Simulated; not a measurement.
## Molecular dynamics of C2H9FSi (part 1 of 4)

The run: molecular dynamics of C2H9FSi. Method and program: RKS LDA/def2-mTZVP.

It belongs to a series of runs on one base structure; here: dynamics from the highest image of the converged band. Figures and captions count atoms from 1; the log counts them from 0 in places.

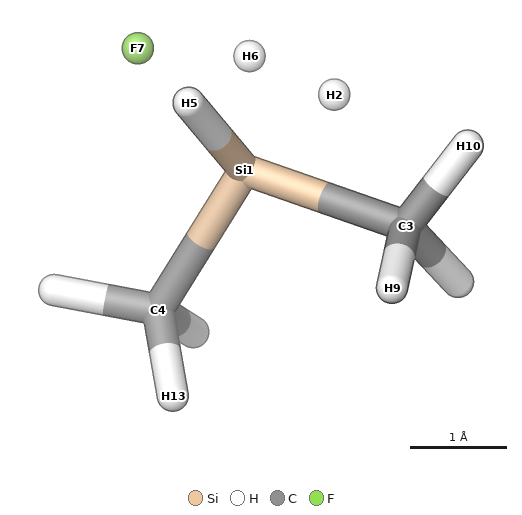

**Figure 1.** The input geometry (stick view, seen at a tilt; atoms are numbered from 1 in the order of the input). Bond lengths as drawn: C–H 1.10 to 1.11 Å, C–Si 1.85 to 1.88 Å and H–Si 1.50 Å.

**Input**
```yaml
crystal:
  periodic: [false, false, false]
  atoms:
    - { symbol: Si, position_ang: [0.162875, 0.284755, 0.417584] }
    - { symbol: H, position_ang: [1.634662, -0.602625, 0.074627] }
    - { symbol: C, position_ang: [-0.56738, -1.418782, 0.712855] }
    - { symbol: C, position_ang: [-0.549164, 0.959137, -1.152631] }
    - { symbol: H, position_ang: [-0.115038, 1.013691, 1.693282] }
    - { symbol: H, position_ang: [1.989458, 0.314552, 0.096425] }
    - { symbol: F, position_ang: [1.737612, 1.495857, 0.285176] }
    - { symbol: H, position_ang: [-0.481459, -2.073374, -0.170056] }
    - { symbol: H, position_ang: [-1.640377, -1.316601, 0.958552] }
    - { symbol: H, position_ang: [-0.090911, -1.936279, 1.561524] }
    - { symbol: H, position_ang: [-0.410683, 2.047938, -1.218041] }
    - { symbol: H, position_ang: [-0.047122, 0.510957, -2.026349] }
    - { symbol: H, position_ang: [-1.622272, 0.720771, -1.233147] }
basis:
  gaussian: { orbitals: def2-mTZVP }
hamiltonian:
  xc: lda
md:
  timestep: 0.5
  n_steps: 200
  ensemble: nve
  temperature: 100.0
  initial_velocities: maxwell_boltzmann
  seed: 2427
```

Hardware: 2 threads of AMD EPYC (Zen 4), 16 GiB of memory available, shared host.

Command:
```bash
dft run input.yaml --threads 2 --pin off --max-ram 3072MiB --backend cpu --events-out ev --progress --plain --runs-dir out
```

**Output**
```
Engine: dft, x86_64-unknown-linux-gnu
Functional definition: SPW92
  exchange = slater_x
  correlation = pw_c
1121 factors; their error is unknown
mean field evaluation 1: about -12728.1843 eV, gradient 9.0e1 eV
mean field evaluation 2: about -12698.6573 eV, gradient 1.3e2 eV
mean field evaluation 4: about -12744.9991 eV, gradient 1.8e1 eV
mean field evaluation 8: about -12745.5657 eV, gradient 3.4e-1 eV
mean field evaluation 16: about -12745.5149 eV, gradient 1.9e-4 eV
mean field -12745.51486314 eV, -468.3890320002 hartree, gradient 1.3e-5 eV, S^2 0.000000; 0 other end points of the search recorded, 0 dependent functions left out
the calculation of the forces begins
reference -12745.51490441 eV, -468.3890335167 hartree; 22, 22 occupied and 84, 84 virtual orbitals, 1121 factors
md step     0: t =     0.00 fs  T =   100.0 K  F+E_penalty+E_count = -12745.51486314 eV  E_kin = 0.142186 eV  conserved = -12745.37267714 eV  (29 SCF iters)
these checks for a lower state are left out or cut short: starts, cluster_reference, orbital_swaps, neighbouring_geometries, increment
1121 factors; their error is unknown
mean field -12745.50919221 eV, -468.3888235975 hartree, gradient 1.1e-5 eV, S^2 0.000000; 0 other end points of the search recorded, 0 dependent functions left out
the calculation of the forces begins
reference -12745.50923352 eV, -468.3888251152 hartree; 22, 22 occupied and 84, 84 virtual orbitals, 1121 factors
md step     1: t =     0.50 fs  T =    96.1 K  F+E_penalty+E_count = -12745.50919221 eV  E_kin = 0.136643 eV  conserved = -12745.37254882 eV  (32 SCF iters)
[... from here on the SCF iterations and repeated set-up lines of each step are left out, up to the last step ...]
md step     2: t =     1.00 fs  T =    85.3 K  F+E_penalty+E_count = -12745.49357411 eV  E_kin = 0.121301 eV  conserved = -12745.37227310 eV  (32 SCF iters)
md step     3: t =     1.50 fs  T =    70.5 K  F+E_penalty+E_count = -12745.47223972 eV  E_kin = 0.100303 eV  conserved = -12745.37193702 eV  (32 SCF iters)
md step     4: t =     2.00 fs  T =    55.4 K  F+E_penalty+E_count = -12745.45042753 eV  E_kin = 0.078798 eV  conserved = -12745.37162922 eV  (32 SCF iters)
md step     5: t =     2.50 fs  T =    43.3 K  F+E_penalty+E_count = -12745.43297378 eV  E_kin = 0.061553 eV  conserved = -12745.37142111 eV  (32 SCF iters)
md step     6: t =     3.00 fs  T =    36.4 K  F+E_penalty+E_count = -12745.42316634 eV  E_kin = 0.051812 eV  conserved = -12745.37135471 eV  (31 SCF iters)
md step     7: t =     3.50 fs  T =    35.6 K  F+E_penalty+E_count = -12745.42206171 eV  E_kin = 0.050624 eV  conserved = -12745.37143803 eV  (32 SCF iters)
md step     8: t =     4.00 fs  T =    39.9 K  F+E_penalty+E_count = -12745.42835062 eV  E_kin = 0.056705 eV  conserved = -12745.37164597 eV  (32 SCF iters)
md step     9: t =     4.50 fs  T =    47.0 K  F+E_penalty+E_count = -12745.43876317 eV  E_kin = 0.066838 eV  conserved = -12745.37192538 eV  (31 SCF iters)
md step    10: t =     5.00 fs  T =    54.0 K  F+E_penalty+E_count = -12745.44893126 eV  E_kin = 0.076728 eV  conserved = -12745.37220291 eV  (32 SCF iters)
md step    11: t =     5.50 fs  T =    57.8 K  F+E_penalty+E_count = -12745.45456891 eV  E_kin = 0.082172 eV  conserved = -12745.37239701 eV  (32 SCF iters)
md step    12: t =     6.00 fs  T =    56.5 K  F+E_penalty+E_count = -12745.45276226 eV  E_kin = 0.080325 eV  conserved = -12745.37243707 eV  (32 SCF iters)
md step    13: t =     6.50 fs  T =    49.8 K  F+E_penalty+E_count = -12745.44305754 eV  E_kin = 0.070768 eV  conserved = -12745.37228934 eV  (32 SCF iters)
md step    14: t =     7.00 fs  T =    39.4 K  F+E_penalty+E_count = -12745.42793659 eV  E_kin = 0.055953 eV  conserved = -12745.37198375 eV  (32 SCF iters)
md step    15: t =     7.50 fs  T =    28.6 K  F+E_penalty+E_count = -12745.41229182 eV  E_kin = 0.040670 eV  conserved = -12745.37162215 eV  (32 SCF iters)
md step    16: t =     8.00 fs  T =    21.4 K  F+E_penalty+E_count = -12745.40181128 eV  E_kin = 0.030462 eV  conserved = -12745.37134932 eV  (31 SCF iters)
md step    17: t =     8.50 fs  T =    20.7 K  F+E_penalty+E_count = -12745.40074718 eV  E_kin = 0.029459 eV  conserved = -12745.37128779 eV  (31 SCF iters)
md step    18: t =     9.00 fs  T =    27.1 K  F+E_penalty+E_count = -12745.41005529 eV  E_kin = 0.038584 eV  conserved = -12745.37147138 eV  (49 SCF iters)
md step    19: t =     9.50 fs  T =    38.7 K  F+E_penalty+E_count = -12745.42688867 eV  E_kin = 0.055065 eV  conserved = -12745.37182365 eV  (32 SCF iters)
md step    20: t =    10.00 fs  T =    51.7 K  F+E_penalty+E_count = -12745.44575474 eV  E_kin = 0.073555 eV  conserved = -12745.37219967 eV  (32 SCF iters)
md step    21: t =    10.50 fs  T =    62.1 K  F+E_penalty+E_count = -12745.46072597 eV  E_kin = 0.088267 eV  conserved = -12745.37245923 eV  (31 SCF iters)
md step    22: t =    11.00 fs  T =    66.9 K  F+E_penalty+E_count = -12745.46760994 eV  E_kin = 0.095085 eV  conserved = -12745.37252534 eV  (31 SCF iters)
md step    23: t =    11.50 fs  T =    65.3 K  F+E_penalty+E_count = -12745.46518822 eV  E_kin = 0.092788 eV  conserved = -12745.37239992 eV  (31 SCF iters)
md step    24: t =    12.00 fs  T =    58.4 K  F+E_penalty+E_count = -12745.45524488 eV  E_kin = 0.083100 eV  conserved = -12745.37214506 eV  (32 SCF iters)
md step    25: t =    12.50 fs  T =    49.1 K  F+E_penalty+E_count = -12745.44164325 eV  E_kin = 0.069794 eV  conserved = -12745.37184937 eV  (32 SCF iters)
md step    26: t =    13.00 fs  T =    40.3 K  F+E_penalty+E_count = -12745.42895490 eV  E_kin = 0.057357 eV  conserved = -12745.37159744 eV  (32 SCF iters)
md step    27: t =    13.50 fs  T =    34.9 K  F+E_penalty+E_count = -12745.42111954 eV  E_kin = 0.049669 eV  conserved = -12745.37145014 eV  (32 SCF iters)
md step    28: t =    14.00 fs  T =    34.5 K  F+E_penalty+E_count = -12745.42046214 eV  E_kin = 0.049026 eV  conserved = -12745.37143589 eV  (32 SCF iters)
md step    29: t =    14.50 fs  T =    39.2 K  F+E_penalty+E_count = -12745.42721872 eV  E_kin = 0.055668 eV  conserved = -12745.37155099 eV  (32 SCF iters)
md step    30: t =    15.00 fs  T =    47.7 K  F+E_penalty+E_count = -12745.43957920 eV  E_kin = 0.067814 eV  conserved = -12745.37176524 eV  (32 SCF iters)
md step    31: t =    15.50 fs  T =    57.8 K  F+E_penalty+E_count = -12745.45416701 eV  E_kin = 0.082138 eV  conserved = -12745.37202913 eV  (31 SCF iters)
md step    32: t =    16.00 fs  T =    66.5 K  F+E_penalty+E_count = -12745.46684330 eV  E_kin = 0.094563 eV  conserved = -12745.37227988 eV  (32 SCF iters)
md step    33: t =    16.50 fs  T =    71.2 K  F+E_penalty+E_count = -12745.47372293 eV  E_kin = 0.101274 eV  conserved = -12745.37244934 eV  (32 SCF iters)
md step    34: t =    17.00 fs  T =    70.2 K  F+E_penalty+E_count = -12745.47226365 eV  E_kin = 0.099787 eV  conserved = -12745.37247624 eV  (32 SCF iters)
md step    35: t =    17.50 fs  T =    63.2 K  F+E_penalty+E_count = -12745.46221396 eV  E_kin = 0.089887 eV  conserved = -12745.37232731 eV  (33 SCF iters)
md step    36: t =    18.00 fs  T =    52.1 K  F+E_penalty+E_count = -12745.44608683 eV  E_kin = 0.074065 eV  conserved = -12745.37202213 eV  (33 SCF iters)
md step    37: t =    18.50 fs  T =    40.2 K  F+E_penalty+E_count = -12745.42879188 eV  E_kin = 0.057145 eV  conserved = -12745.37164677 eV  (32 SCF iters)
md step    38: t =    19.00 fs  T =    31.6 K  F+E_penalty+E_count = -12745.41625405 eV  E_kin = 0.044918 eV  conserved = -12745.37133592 eV  (32 SCF iters)
md step    39: t =    19.50 fs  T =    29.6 K  F+E_penalty+E_count = -12745.41332583 eV  E_kin = 0.042108 eV  conserved = -12745.37121803 eV  (33 SCF iters)
md step    40: t =    20.00 fs  T =    35.5 K  F+E_penalty+E_count = -12745.42183180 eV  E_kin = 0.050483 eV  conserved = -12745.37134905 eV  (32 SCF iters)
md step    41: t =    20.50 fs  T =    47.9 K  F+E_penalty+E_count = -12745.43973053 eV  E_kin = 0.068052 eV  conserved = -12745.37167859 eV  (33 SCF iters)
md step    42: t =    21.00 fs  T =    63.2 K  F+E_penalty+E_count = -12745.46188350 eV  E_kin = 0.089808 eV  conserved = -12745.37207581 eV  (33 SCF iters)
md step    43: t =    21.50 fs  T =    77.1 K  F+E_penalty+E_count = -12745.48205202 eV  E_kin = 0.109656 eV  conserved = -12745.37239564 eV  (33 SCF iters)
md step    44: t =    22.00 fs  T =    86.2 K  F+E_penalty+E_count = -12745.49513644 eV  E_kin = 0.122595 eV  conserved = -12745.37254139 eV  (33 SCF iters)
md step    45: t =    22.50 fs  T =    88.8 K  F+E_penalty+E_count = -12745.49870632 eV  E_kin = 0.126215 eV  conserved = -12745.37249177 eV  (33 SCF iters)
md step    46: t =    23.00 fs  T =    85.2 K  F+E_penalty+E_count = -12745.49338762 eV  E_kin = 0.121098 eV  conserved = -12745.37228968 eV  (33 SCF iters)
md step    47: t =    23.50 fs  T =    77.5 K  F+E_penalty+E_count = -12745.48224012 eV  E_kin = 0.110227 eV  conserved = -12745.37201265 eV  (32 SCF iters)
md step    48: t =    24.00 fs  T =    68.8 K  F+E_penalty+E_count = -12745.46956641 eV  E_kin = 0.097824 eV  conserved = -12745.37174215 eV  (31 SCF iters)
md step    49: t =    24.50 fs  T =    61.9 K  F+E_penalty+E_count = -12745.45962638 eV  E_kin = 0.088084 eV  conserved = -12745.37154259 eV  (47 SCF iters)
md step    50: t =    25.00 fs  T =    59.2 K  F+E_penalty+E_count = -12745.45560008 eV  E_kin = 0.084149 eV  conserved = -12745.37145134 eV  (31 SCF iters)
md step    51: t =    25.50 fs  T =    61.5 K  F+E_penalty+E_count = -12745.45896974 eV  E_kin = 0.087492 eV  conserved = -12745.37147790 eV  (31 SCF iters)
md step    52: t =    26.00 fs  T =    68.7 K  F+E_penalty+E_count = -12745.46934920 eV  E_kin = 0.097741 eV  conserved = -12745.37160831 eV  (31 SCF iters)
md step    53: t =    26.50 fs  T =    79.4 K  F+E_penalty+E_count = -12745.48470485 eV  E_kin = 0.112895 eV  conserved = -12745.37180979 eV  (33 SCF iters)
md step    54: t =    27.00 fs  T =    91.3 K  F+E_penalty+E_count = -12745.50189431 eV  E_kin = 0.129861 eV  conserved = -12745.37203362 eV  (32 SCF iters)
md step    55: t =    27.50 fs  T =   102.2 K  F+E_penalty+E_count = -12745.51746444 eV  E_kin = 0.145246 eV  conserved = -12745.37221873 eV  (33 SCF iters)
md step    56: t =    28.00 fs  T =   110.0 K  F+E_penalty+E_count = -12745.52863548 eV  E_kin = 0.156335 eV  conserved = -12745.37230008 eV  (33 SCF iters)
md step    57: t =    28.50 fs  T =   114.0 K  F+E_penalty+E_count = -12745.53431140 eV  E_kin = 0.162082 eV  conserved = -12745.37222937 eV  (33 SCF iters)
md step    58: t =    29.00 fs  T =   115.2 K  F+E_penalty+E_count = -12745.53579381 eV  E_kin = 0.163791 eV  conserved = -12745.37200274 eV  (33 SCF iters)
md step    59: t =    29.50 fs  T =   116.1 K  F+E_penalty+E_count = -12745.53677673 eV  E_kin = 0.165094 eV  conserved = -12745.37168282 eV  (33 SCF iters)
md step    60: t =    30.00 fs  T =   120.2 K  F+E_penalty+E_count = -12745.54232765 eV  E_kin = 0.170938 eV  conserved = -12745.37138955 eV  (33 SCF iters)
md step    61: t =    30.50 fs  T =   130.7 K  F+E_penalty+E_count = -12745.55702681 eV  E_kin = 0.185776 eV  conserved = -12745.37125087 eV  (33 SCF iters)
md step    62: t =    31.00 fs  T =   148.9 K  F+E_penalty+E_count = -12745.58302604 eV  E_kin = 0.211692 eV  conserved = -12745.37133388 eV  (33 SCF iters)
md step    63: t =    31.50 fs  T =   174.0 K  F+E_penalty+E_count = -12745.61904436 eV  E_kin = 0.247440 eV  conserved = -12745.37160417 eV  (32 SCF iters)
md step    64: t =    32.00 fs  T =   203.2 K  F+E_penalty+E_count = -12745.66089477 eV  E_kin = 0.288950 eV  conserved = -12745.37194479 eV  (32 SCF iters)
md step    65: t =    32.50 fs  T =   232.8 K  F+E_penalty+E_count = -12745.70326163 eV  E_kin = 0.331040 eV  conserved = -12745.37222125 eV  (32 SCF iters)
md step    66: t =    33.00 fs  T =   259.8 K  F+E_penalty+E_count = -12745.74177012 eV  E_kin = 0.369424 eV  conserved = -12745.37234601 eV  (32 SCF iters)
md step    67: t =    33.50 fs  T =   282.8 K  F+E_penalty+E_count = -12745.77437639 eV  E_kin = 0.402072 eV  conserved = -12745.37230485 eV  (32 SCF iters)
md step    68: t =    34.00 fs  T =   302.1 K  F+E_penalty+E_count = -12745.80164577 eV  E_kin = 0.429502 eV  conserved = -12745.37214373 eV  (31 SCF iters)
md step    69: t =    34.50 fs  T =   319.4 K  F+E_penalty+E_count = -12745.82609821 eV  E_kin = 0.454166 eV  conserved = -12745.37193251 eV  (32 SCF iters)
md step    70: t =    35.00 fs  T =   337.2 K  F+E_penalty+E_count = -12745.85114614 eV  E_kin = 0.479414 eV  conserved = -12745.37173200 eV  (31 SCF iters)
md step    71: t =    35.50 fs  T =   357.7 K  F+E_penalty+E_count = -12745.88012470 eV  E_kin = 0.508545 eV  conserved = -12745.37157938 eV  (32 SCF iters)
md step    72: t =    36.00 fs  T =   382.7 K  F+E_penalty+E_count = -12745.91564641 eV  E_kin = 0.544151 eV  conserved = -12745.37149575 eV  (32 SCF iters)
md step    73: t =    36.50 fs  T =   413.3 K  F+E_penalty+E_count = -12745.95919433 eV  E_kin = 0.587692 eV  conserved = -12745.37150272 eV  (32 SCF iters)
md step    74: t =    37.00 fs  T =   449.5 K  F+E_penalty+E_count = -12746.01073670 eV  E_kin = 0.639111 eV  conserved = -12745.37162618 eV  (32 SCF iters)
md step    75: t =    37.50 fs  T =   489.8 K  F+E_penalty+E_count = -12746.06834047 eV  E_kin = 0.696467 eV  conserved = -12745.37187304 eV  (32 SCF iters)
md step    76: t =    38.00 fs  T =   531.7 K  F+E_penalty+E_count = -12746.12813196 eV  E_kin = 0.755934 eV  conserved = -12745.37219784 eV  (32 SCF iters)
md step    77: t =    38.50 fs  T =   571.5 K  F+E_penalty+E_count = -12746.18506148 eV  E_kin = 0.812562 eV  conserved = -12745.37249925 eV  (31 SCF iters)
md step    78: t =    39.00 fs  T =   606.1 K  F+E_penalty+E_count = -12746.23449936 eV  E_kin = 0.861841 eV  conserved = -12745.37265879 eV  (32 SCF iters)
md step    79: t =    39.50 fs  T =   634.0 K  F+E_penalty+E_count = -12746.27406371 eV  E_kin = 0.901464 eV  conserved = -12745.37259930 eV  (51 SCF iters)
md step    80: t =    40.00 fs  T =   655.8 K  F+E_penalty+E_count = -12746.30479581 eV  E_kin = 0.932469 eV  conserved = -12745.37232644 eV  (32 SCF iters)
md step    81: t =    40.50 fs  T =   674.5 K  F+E_penalty+E_count = -12746.33104337 eV  E_kin = 0.959107 eV  conserved = -12745.37193615 eV  (32 SCF iters)
md step    82: t =    41.00 fs  T =   694.4 K  F+E_penalty+E_count = -12746.35894831 eV  E_kin = 0.987364 eV  conserved = -12745.37158395 eV  (32 SCF iters)
md step    83: t =    41.50 fs  T =   719.2 K  F+E_penalty+E_count = -12746.39403015 eV  E_kin = 1.022608 eV  conserved = -12745.37142265 eV  (31 SCF iters)
md step    84: t =    42.00 fs  T =   750.6 K  F+E_penalty+E_count = -12746.43883330 eV  E_kin = 1.067301 eV  conserved = -12745.37153229 eV  (31 SCF iters)
md step    85: t =    42.50 fs  T =   787.6 K  F+E_penalty+E_count = -12746.49171393 eV  E_kin = 1.119837 eV  conserved = -12745.37187683 eV  (30 SCF iters)
md step    86: t =    43.00 fs  T =   826.4 K  F+E_penalty+E_count = -12746.54740237 eV  E_kin = 1.175084 eV  conserved = -12745.37231805 eV  (31 SCF iters)
md step    87: t =    43.50 fs  T =   862.6 K  F+E_penalty+E_count = -12746.59913014 eV  E_kin = 1.226451 eV  conserved = -12745.37267900 eV  (31 SCF iters)
md step    88: t =    44.00 fs  T =   892.2 K  F+E_penalty+E_count = -12746.64135407 eV  E_kin = 1.268529 eV  conserved = -12745.37282471 eV  (31 SCF iters)
md step    89: t =    44.50 fs  T =   913.7 K  F+E_penalty+E_count = -12746.67183120 eV  E_kin = 1.299106 eV  conserved = -12745.37272518 eV  (31 SCF iters)
md step    90: t =    45.00 fs  T =   928.1 K  F+E_penalty+E_count = -12746.69208407 eV  E_kin = 1.319616 eV  conserved = -12745.37246845 eV  (31 SCF iters)
md step    91: t =    45.50 fs  T =   938.1 K  F+E_penalty+E_count = -12746.70606872 eV  E_kin = 1.333861 eV  conserved = -12745.37220741 eV  (31 SCF iters)
md step    92: t =    46.00 fs  T =   946.5 K  F+E_penalty+E_count = -12746.71786197 eV  E_kin = 1.345798 eV  conserved = -12745.37206391 eV  (32 SCF iters)
md step    93: t =    46.50 fs  T =   954.9 K  F+E_penalty+E_count = -12746.72980054 eV  E_kin = 1.357739 eV  conserved = -12745.37206155 eV  (32 SCF iters)
md step    94: t =    47.00 fs  T =   963.5 K  F+E_penalty+E_count = -12746.74207090 eV  E_kin = 1.369930 eV  conserved = -12745.37214100 eV  (32 SCF iters)
md step    95: t =    47.50 fs  T =   971.5 K  F+E_penalty+E_count = -12746.75354830 eV  E_kin = 1.381317 eV  conserved = -12745.37223143 eV  (31 SCF iters)
md step    96: t =    48.00 fs  T =   978.0 K  F+E_penalty+E_count = -12746.76287274 eV  E_kin = 1.390573 eV  conserved = -12745.37229945 eV  (32 SCF iters)
md step    97: t =    48.50 fs  T =   982.3 K  F+E_penalty+E_count = -12746.76899692 eV  E_kin = 1.396646 eV  conserved = -12745.37235062 eV  (32 SCF iters)
md step    98: t =    49.00 fs  T =   983.8 K  F+E_penalty+E_count = -12746.77116041 eV  E_kin = 1.398762 eV  conserved = -12745.37239872 eV  (32 SCF iters)
md step    99: t =    49.50 fs  T =   982.0 K  F+E_penalty+E_count = -12746.76871004 eV  E_kin = 1.396270 eV  conserved = -12745.37244030 eV  (32 SCF iters)
md step   100: t =    50.00 fs  T =   976.7 K  F+E_penalty+E_count = -12746.76115851 eV  E_kin = 1.388711 eV  conserved = -12745.37244738 eV  (32 SCF iters)
md step   101: t =    50.50 fs  T =   967.9 K  F+E_penalty+E_count = -12746.74860228 eV  E_kin = 1.376223 eV  conserved = -12745.37237914 eV  (31 SCF iters)
md step   102: t =    51.00 fs  T =   956.6 K  F+E_penalty+E_count = -12746.73232444 eV  E_kin = 1.360118 eV  conserved = -12745.37220604 eV  (30 SCF iters)
md step   103: t =    51.50 fs  T =   944.7 K  F+E_penalty+E_count = -12746.71521891 eV  E_kin = 1.343284 eV  conserved = -12745.37193487 eV  (30 SCF iters)
md step   104: t =    52.00 fs  T =   935.4 K  F+E_penalty+E_count = -12746.70165706 eV  E_kin = 1.330035 eV  conserved = -12745.37162164 eV  (31 SCF iters)
md step   105: t =    52.50 fs  T =   932.0 K  F+E_penalty+E_count = -12746.69659709 eV  E_kin = 1.325233 eV  conserved = -12745.37136439 eV  (31 SCF iters)
md step   106: t =    53.00 fs  T =   937.4 K  F+E_penalty+E_count = -12746.70405609 eV  E_kin = 1.332785 eV  conserved = -12745.37127104 eV  (31 SCF iters)
```

Cost: the LDA/def2-mTZVP dynamics run behind this (13 atoms in its input) took 2.5 min of wall time on 2 threads of AMD EPYC 9R14 (Zen 4). The machine was shared, so the time is rough. The program was a development build.
